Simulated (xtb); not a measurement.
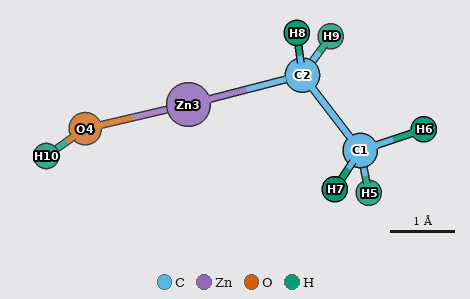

The structure as given in the input (ball-and-stick view, seen at a tilt; atoms are numbered from 1 in the order of the input). Sticks mark near contacts. Bond lengths as drawn: C–C 1.53 Å, C–H 1.09 to 1.10 Å, C–Zn 1.93 Å, H–O 0.96 Å and O–Zn 1.78 Å.

**C2H6OZn (charge +1): energy and gradient calculation**

The run: energy and gradient calculation of C2H6OZn, charge +1, multiplicity 2. Method and program: GFN1-xTB (xtb 6.7.1).

The geometry is that of the parent species in another charge or spin state. The geometry comes from this level: PBE0-D4/def2-TZVP.

## Input file (input.xyz)
```
10
start
C     -0.70280     1.08690     0.73720
C     -0.24060    -0.36830     0.70830
Zn     0.63200    -0.92670    -0.92430
O      1.33770    -1.51790    -2.44960
H     -1.41880     1.30520    -0.05910
H     -1.19250     1.33230     1.68550
H      0.13070     1.78380     0.61780
H      0.44990    -0.56410     1.53490
H     -1.09110    -1.04000     0.86540
H      2.17860    -1.14260    -2.71330
```

Machine: 1 thread of Arm Neoverse N1, 98 GiB of memory available, shared host.

Launch command:
```bash
xtb input.xyz --grad --json -c 1 --uhf 1 --gfn 1 | tee xtb.out
```

## What the program printed
```
* xtb version 6.7.1
   ID    Z sym.   atoms
    1    6 C      1, 2
    2   30 Zn     3
    3    8 O      4
    4    1 H      5-10

           -------------------------------------------------
          |                Calculation Setup                |
           -------------------------------------------------

          program call               : xtb input.xyz --grad --json -c 1 --uhf 1 --gfn 1
          coordinate file            : input.xyz
          omp threads                :                     1

           -------------------------------------------------
          |                 G F N 1 - x T B                 |
           -------------------------------------------------

      * Hamiltonian:
        H0-scaling (s, p, d)           1.850000    2.250000    2.000000
        zeta-weighting                 0.000000
      * Dispersion:
        s8                             2.400000
        a1                             0.630000
        a2                             5.000000
        s9                             0.000000
      * Repulsion:
        kExp                           1.500000
        rExp                           1.000000
      * Coulomb:
        alpha                          2.000000
        third order                    atomic
        anisotropic                    false
      * Halogen bond correction:
        rad-scale                      1.300000
        damping                        0.440000

          ...................................................
          :                      SETUP                      :
          :.................................................:
          :  # basis functions                  28          :
          :  # atomic orbitals                  28          :
          :  # shells                           20          :
          :  # electrons                        21          :
          :  # halogen bonds                     0          :
          :  max. iterations                   250          :
          :  Hamiltonian                  GFN1-xTB          :
          :  restarted?                      false          :
          :  GBSA solvation                  false          :
          :  PC potential                    false          :
          :  electronic temp.          300.0000000     K    :
          :  accuracy                    1.0000000          :
          :  -> integral cutoff          0.2500000E+02      :
          :  -> integral neglect         0.1000000E-07      :
          :  -> SCF convergence          0.1000000E-05 Eh   :
          :  -> wf. convergence          0.2000000E-04 e    :
          :  Broyden damping             0.4000000          :
          :  net charge                          1          :
          :  unpaired electrons                  1          :
          ...................................................

 iter      E             dE          RMSdq      gap      omega  full diag
   1    -12.4621288 -0.124621E+02  0.696E+00    5.20       0.0  T
   2    -12.4586461  0.348263E-02  0.438E+00    4.95       1.0  T
   3    -12.4337667  0.248795E-01  0.306E+00    5.12       1.0  T
   4    -12.5098480 -0.760813E-01  0.702E-01    5.12       1.0  T
   5    -12.5190896 -0.924162E-02  0.144E-01    5.15       1.0  T
   6    -12.5192202 -0.130601E-03  0.823E-02    5.17       1.0  T
   7    -12.5193288 -0.108569E-03  0.190E-02    5.16       1.7  T
   8    -12.5193212  0.757552E-05  0.296E-02    5.16       1.1  T
   9    -12.5193367 -0.155349E-04  0.320E-03    5.16       9.9  T
  10    -12.5193369 -0.237399E-06  0.849E-04    5.16      37.2  T
  11    -12.5193370 -0.110560E-07  0.398E-04    5.16      79.4  T
  12    -12.5193370 -0.250364E-08  0.157E-04    5.16     201.5  T
  13    -12.5193370 -0.445203E-09  0.262E-05    5.16    1206.6  T

   *** convergence criteria satisfied after 13 iterations ***

         #    Occupation            Energy/Eh            Energy/eV
      -------------------------------------------------------------
         1        2.0000           -0.9161156             -24.9288
       ...           ...                  ...                  ...
         5        2.0000           -0.7565150             -20.5858
         6        2.0000           -0.7398042             -20.1311
         7        2.0000           -0.7192311             -19.5713
         8        2.0000           -0.6972390             -18.9728
         9        2.0000           -0.6924141             -18.8415
        10        2.0000           -0.6775661             -18.4375
        11        1.0000           -0.6387250             -17.3806 (HOMO)
        12                         -0.4490524             -12.2193 (LUMO)
        13                         -0.3879041             -10.5554
        14                         -0.3802991             -10.3485
        15                         -0.3183413              -8.6625
        16                         -0.2769733              -7.5368
       ...                                ...                  ...
        28                          0.6003026              16.3351
      -------------------------------------------------------------
                  HL-Gap            0.1896726 Eh            5.1613 eV
             Fermi-level           -0.6010171 Eh          -16.3545 eV

 SCC (total)                   0 d,  0 h,  0 min,  0.008 sec
 SCC setup                      ...        0 min,  0.000 sec (  1.261%)
 Dispersion                     ...        0 min,  0.000 sec (  0.510%)
 classical contributions        ...        0 min,  0.000 sec (  0.120%)
 integral evaluation            ...        0 min,  0.002 sec ( 19.673%)
 iterations                     ...        0 min,  0.003 sec ( 35.424%)
 molecular gradient             ...        0 min,  0.003 sec ( 41.210%)
 printout                       ...        0 min,  0.000 sec (  1.639%)

         :::::::::::::::::::::::::::::::::::::::::::::::::::::
         ::                     SUMMARY                     ::
         :::::::::::::::::::::::::::::::::::::::::::::::::::::
         :: total energy             -12.397812906135 Eh    ::
         :: gradient norm              0.079861221877 Eh/a0 ::
         :: HOMO-LUMO gap              5.161255184974 eV    ::
         ::.................................................::
         :: SCC energy               -12.519336961067 Eh    ::
         :: -> electrostatic           0.149262160677 Eh    ::
         :: repulsion energy           0.123994944133 Eh    ::
         :: dispersion energy         -0.002470889201 Eh    ::
         :: halogen bond corr.         0.000000000000 Eh    ::
         :: add. restraining           0.000000000000 Eh    ::
         :: total charge               1.000000000000 e     ::
         :::::::::::::::::::::::::::::::::::::::::::::::::::::

           -------------------------------------------------
          |                Property Printout                |
           -------------------------------------------------

    * Orbital Energies and Occupations

         #    Occupation            Energy/Eh            Energy/eV
      -------------------------------------------------------------
         1        2.0000           -0.9161156             -24.9288
         2        2.0000           -0.8595470             -23.3895
         3        2.0000           -0.8186200             -22.2758
         4        2.0000           -0.7609152             -20.7056
         5        2.0000           -0.7565150             -20.5858
         6        2.0000           -0.7398042             -20.1311
         7        2.0000           -0.7192311             -19.5713
         8        2.0000           -0.6972390             -18.9728
         9        2.0000           -0.6924141             -18.8415
        10        2.0000           -0.6775661             -18.4375
        11        1.0000           -0.6387250             -17.3806 (HOMO)
        12                         -0.4490524             -12.2193 (LUMO)
        13                         -0.3879041             -10.5554
        14                         -0.3802991             -10.3485
        15                         -0.3183413              -8.6625
        16                         -0.2769733              -7.5368
        17                         -0.2596359              -7.0651
        18                         -0.2428947              -6.6095
        19                         -0.2383457              -6.4857
        20                         -0.2170291              -5.9057
        21                         -0.1061329              -2.8880
        22                         -0.0089543              -0.2437
       ...                                ...                  ...
        28                          0.6003026              16.3351
      -------------------------------------------------------------
                  HL-Gap            0.1896726 Eh            5.1613 eV
             Fermi-level           -0.6010171 Eh          -16.3545 eV

  Mulliken/CM5 charges         n(s)   n(p)   n(d)
     1     -0.06998 -0.22261   1.024  3.046  0.000
     2     -0.01724 -0.16761   1.106  2.911  0.000
     3      0.73332  0.87446   0.833  0.434  0.000
     4     -0.55500 -0.81589   1.721  4.834  0.000
     5      0.08688  0.13762   0.913  0.000  0.000
     6      0.13618  0.18659   0.864  0.000  0.000
     7      0.08396  0.13468   0.916  0.000  0.000
     8      0.10239  0.15351   0.898  0.000  0.000
     9      0.10794  0.15903   0.892  0.000  0.000
    10      0.39155  0.56024   0.608  0.000  0.000

Wiberg/Mayer (AO) data.
largest (>0.10) Wiberg bond orders for each atom

 ---------------------------------------------------------------------------
     #   Z sym  total        # sym  WBO       # sym  WBO       # sym  WBO
 ---------------------------------------------------------------------------
     1   6      3.984 --     2      1.104     7      0.960     5      0.959
                             6      0.878
     2   6      3.774 --     1      1.104     8      0.939     9      0.934
                             3      0.595     4      0.136
     3  30      1.758 --     4      0.994     2      0.595
     4   8      2.007 --     3      0.994    10      0.822     2      0.136
     5   1      0.993 --     1      0.959
     6   1      0.948 --     1      0.878
     7   1      0.994 --     1      0.960
     8   1      0.995 --     2      0.939
     9   1      0.993 --     2      0.934
    10   1      0.848 --     4      0.822
 ---------------------------------------------------------------------------

Topologies differ in total number of bonds
Writing topology from bond orders to xtbtopo.mol

 dipole moment from electron density (au)
     X       Y       Z
   0.7167  -0.0676   0.2470  total (Debye):    1.934

           -------------------------------------------------
          | TOTAL ENERGY              -12.397812906135 Eh   |
          | GRADIENT NORM               0.079861221877 Eh/α |
          | HOMO-LUMO GAP               5.161255184974 eV   |
           -------------------------------------------------

------------------------------------------------------------------------
------------------------------------------------------------------------
 total:
 *  cpu-time:     0 d,  0 h,  0 min,  0.015 sec
 * ratio c/w:     0.999 speedup
 SCF:
 *  cpu-time:     0 d,  0 h,  0 min,  0.008 sec
 * ratio c/w:     1.000 speedup
```

## Standard error
```
normal termination of xtb
```

## Key numbers

| quantity | value |
| --- | --- |
| outcome | converged |
| electrons treated | 21 |
| total energy | −12.397813 hartree |
| dispersion energy | −0.002471 hartree |
| basis functions | 28 |
| largest force | 3.120 eV/Å |
| peak memory | 0.071 GiB |
